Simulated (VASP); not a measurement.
# How uniaxial stress along [111] changes AlN (F-43m), part 2 of 2

How do the elastic response and the band edges of AlN follow uniaxial stress along [111]?

VASP 6.6.1, plane waves and PAW; the level of theory is named at each step.

So far. Step 5 (Band edges, r2SCAN with spin-orbit coupling): The run ends at a pressure of 1.01 GPa, with forces up to 0.0037 eV/Å.

## 6. All members

Runs beyond LDA use the data sets made with LDA; this shifts their levels slightly, and their total energies have another zero (at TB-mBJ, which has no energy functional, they mean nothing).

The other members went through these steps as far as the tables show, with the same cutoff and, step by step, the same mesh; 42 runs are not shown. The session took 20 core hours (wall time by ranks) on a shared machine.

| strain along the axis (%) | strain across the axis (%) | stress along the axis, tension positive (GPa) | energy above the unstrained row (meV/atom) | gap on the mesh, LDA (eV) |
| --- | --- | --- | --- | --- |
| -2.000 | 0.341 | -8.776 | 5.781 | 3.083 |
| -1.500 | 0.252 | -6.556 | 3.278 | 3.122 |
| -1.000 | 0.166 | -4.366 | 1.479 | 3.159 |
| -0.500 | 0.083 | -2.183 | 0.386 | 3.195 |
| 0 | 0.000 | -0.010 | 0.000 | 3.230 |
| 0.500 | -0.076 | 2.155 | 0.301 | 3.211 |
| 1.000 | -0.149 | 4.333 | 1.296 | 3.191 |
| 1.500 | -0.221 | 6.478 | 2.976 | 3.170 |
| 2.000 | -0.287 | 8.605 | 5.332 | 3.148 |

Slopes at zero strain, from cubics through all rows: strain ratio -0.158, stress over strain 435 GPa.

Band edges at TB-mBJ with spin-orbit coupling, counted from the valence-band top at Γ, spin-orbit pairs averaged, with one row partly withheld:

| strain along the axis (%) | gap (eV) | conduction band at Γ (eV) | Δ or X valley along z (eV) | Δ or X valley along x (eV) | L valley along [111] (eV) | L valley along [-111] (eV) | second valence level below the top (eV) | third valence level below the top (eV) |
| --- | --- | --- | --- | --- | --- | --- | --- | --- |
| -2.000 | 4.701 | 5.432 | 4.701 | 4.701 | 8.505 | 8.735 | 0.199 | 0.211 |
| -1.500 | 4.737 | 5.444 | 4.737 | 4.737 | ? | 8.727 | 0.148 | 0.160 |
| -1.000 | 4.771 | 5.453 | 4.771 | 4.771 | 8.601 | 8.719 | 0.097 | 0.109 |
| -0.500 | 4.803 | 5.459 | 4.803 | 4.803 | 8.648 | 8.708 | 0.046 | 0.059 |
| 0 | 4.829 | 5.459 | 4.829 | 4.829 | 8.691 | 8.691 | 0.000 | 0.018 |
| 0.500 | 4.807 | 5.410 | 4.807 | 4.807 | 8.687 | 8.627 | 0.010 | 0.057 |
| 1.000 | 4.785 | 5.359 | 4.785 | 4.785 | 8.684 | 8.562 | 0.011 | 0.103 |
| 1.500 | 4.762 | 5.306 | 4.762 | 4.762 | 8.681 | 8.496 | 0.011 | 0.150 |
| 2.000 | 4.738 | 5.250 | 4.738 | 4.738 | 8.676 | 8.429 | 0.011 | 0.195 |

Conduction masses, in electron masses:

| strain along the axis (%) | conduction mass at Γ, along the axis | conduction mass at Γ, across it |
| --- | --- | --- |
| -2.000 | 0.351 | 0.326 |
| -1.500 | 0.348 | 0.329 |
| -1.000 | 0.346 | 0.332 |
| -0.500 | 0.340 | 0.332 |
| 0 | 0.331 | 0.331 |
| 0.500 | 0.330 | 0.335 |
| 1.000 | 0.322 | 0.337 |
| 1.500 | 0.314 | 0.334 |
| 2.000 | 0.308 | 0.337 |

Band edges at r2SCAN with spin-orbit coupling, counted from the valence-band top at Γ, spin-orbit pairs averaged:

| strain along the axis (%) | gap (eV) | conduction band at Γ (eV) | Δ or X valley along z (eV) | Δ or X valley along x (eV) | L valley along [111] (eV) | L valley along [-111] (eV) | second valence level below the top (eV) | third valence level below the top (eV) |
| --- | --- | --- | --- | --- | --- | --- | --- | --- |
| -2.000 | 3.798 | 4.997 | 3.798 | 3.798 | 8.128 | 8.383 | 0.211 | 0.224 |
| -1.500 | 3.837 | 5.010 | 3.837 | 3.837 | 8.182 | 8.376 | 0.157 | 0.170 |
| -1.000 | 3.875 | 5.021 | 3.875 | 3.875 | 8.236 | 8.367 | 0.102 | 0.116 |
| -0.500 | 3.910 | 5.028 | 3.910 | 3.910 | 8.289 | 8.355 | 0.049 | 0.063 |
| 0 | 3.939 | 5.028 | 3.939 | 3.939 | 8.338 | 8.338 | 0.000 | 0.019 |
| 0.500 | 3.918 | 4.976 | 3.918 | 3.918 | 8.336 | 8.269 | 0.011 | 0.061 |
| 1.000 | 3.896 | 4.923 | 3.896 | 3.896 | 8.336 | 8.200 | 0.012 | 0.110 |
| 1.500 | 3.874 | 4.867 | 3.874 | 3.874 | 8.335 | 8.130 | 0.012 | 0.160 |
| 2.000 | 3.850 | 4.809 | 3.850 | 3.850 | 8.334 | 8.059 | 0.012 | 0.209 |

Conduction masses, in electron masses:

| strain along the axis (%) | conduction mass at Γ, along the axis | conduction mass at Γ, across it |
| --- | --- | --- |
| -2.000 | 0.324 | 0.299 |
| -1.500 | 0.319 | 0.301 |
| -1.000 | 0.313 | 0.299 |
| -0.500 | 0.307 | 0.300 |
| 0 | 0.304 | 0.304 |
| 0.500 | 0.296 | 0.302 |
| 1.000 | 0.292 | 0.304 |
| 1.500 | 0.285 | 0.303 |
| 2.000 | 0.282 | 0.307 |

## 7. Fit and prediction

The quantity to fit is the splitting of the L valleys ([111] less [-111]) at TB-mBJ with spin-orbit coupling: -0.229, -0.117, -0.059, 0.000, 0.060, 0.122, 0.184, 0.247 eV in the rows shown.

Fitting a parabola to the 8 known rows (d: strain along the axis less the strain across it, in %) gives E = 0.002201 d² + 0.1031 d + 6.34e-5 in eV; the residuals are 1.4e-4 eV r.m.s.

For the withheld row, d = -1.752, the fit gives -0.1739 eV.

## 8. Checking the prediction

The calculation gives -0.1736 eV, so the prediction is 0.0003 eV too low.

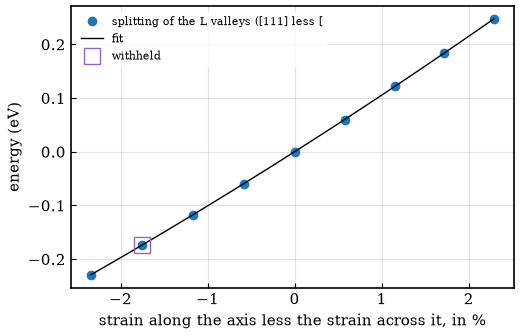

The rows, the fit and the withheld row.

The splitting is Ξu times 8/9 of d, with d as a fraction, so the linear term gives Ξu = 11.6 eV.

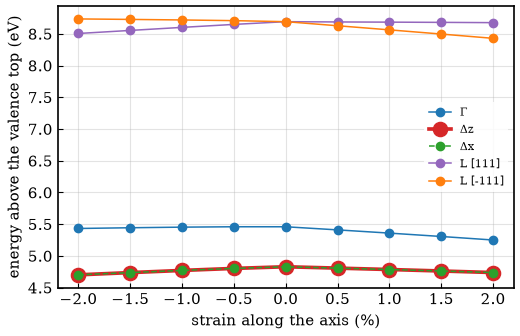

Conduction valleys at TB-mBJ with spin-orbit coupling.

## 9. Summary of results

```
Poisson ratio                                               : 0.158
Young's modulus along the axis                              : 435 GPa
gap of the unstrained cell, TB-mBJ with spin-orbit coupling : 4.83 eV
gap of the unstrained cell, r2SCAN with spin-orbit coupling : 3.94 eV
shear deformation potential Ξu of the L valleys             : 11.6 eV
error of the predicted row                                  : -0.3 meV
```

What this shows: As a check, the curvature of the energy gives 435 GPa for the same modulus (energy per volume = E/2 × strain²), 0 % from the slope of the stress. The energy also has a linear term worth 0.13 GPa that the stress column lacks, a mark of the finite basis. At TB-mBJ with spin-orbit coupling the lowest conduction valley is Δ or X throughout, and the gap runs between 4.70 and 4.83 eV. At r2SCAN with spin-orbit coupling the lowest conduction valley is Δ or X throughout, and the gap runs between 3.80 and 3.94 eV. Hole masses are left out throughout, since the top bands are degenerate or cross in many series; of conduction masses, those of the Γ, L and (for Si and Ge under (001) strain) Δ valleys are kept where they change by under an eighth between rows. TB-mBJ is a potential fitted for gaps; it has no energy functional, so its total energies and forces mean nothing, and its bands tend to come out too narrow. r2SCAN opens gaps somewhat over GGA but leaves them below measured values as a rule. Δ or X levels are the lowest on their line, refined by a parabola unless they lie at X; the gap is read from all points sampled and can differ from the lowest valley by some meV, or by tens of meV where strain moves the valence top off Γ. Temperature, zero-point motion and excitons are left out.

Measured cost of this study's runs, whether or not they are used above (VASP, AlN, 2 atoms, cutoff 600 eV), on shared hosts:

| run | level | k-mesh | hardware | runs | wall time |
| --- | --- | --- | --- | --- | --- |
| cell relaxation | LDA | 12×12×12 | 12 MPI ranks of AMD EPYC 7571 | 2 | 9 to 21 s each |
| relaxation of atoms | LDA | 12×12×12 | 3 MPI ranks of AMD EPYC 7571 | 26 | 21 s to 1.7 min each |
| SCF and bands | TB-mBJ, spin-orbit | 9×9×9 | 3 MPI ranks of AMD EPYC 7571 | 9 | 11 to 33 min each |
| SCF and bands | r2SCAN, spin-orbit | 9×9×9 | 3 MPI ranks of AMD EPYC 7571 | 9 | 12 to 27 min each |

[Lines on the potential files, build, host, timing and source positions are cut from VASP's logs without a mark.]

[Logs are printed without paths, hosts, clocks, repeated set-up lines and the standing remarks that a program may print on its own settings, such as how far it seeks lower states.]

[Hosts, paths, dates, database ids (printed as entryN), source tags and the programs' standing remarks are cut or masked in the printed files.]

[In band tables of VASP the shares of atoms and orbitals are scaled to a sum of 1 inside the atoms' spheres.]
